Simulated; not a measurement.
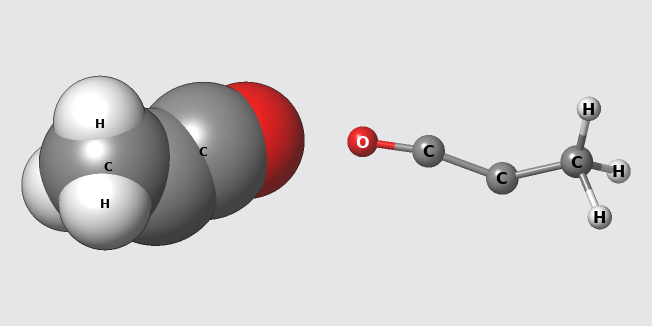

The picture comes from a calculation with the program.

Both panels show the same species.

The species has charge +1 and is a spin singlet.

Description:

It has 7 atoms: 3 carbon, 3 hydrogen and 1 oxygen (C₃H₃O⁺). This geometry has Cs symmetry. Coordination, clear cases only: 1 C bent.

Run time: the run behind this (7 atoms in its input) took 8 s of wall time on 2 threads of Arm Neoverse V1. The host was shared with other jobs. The program was a development build.
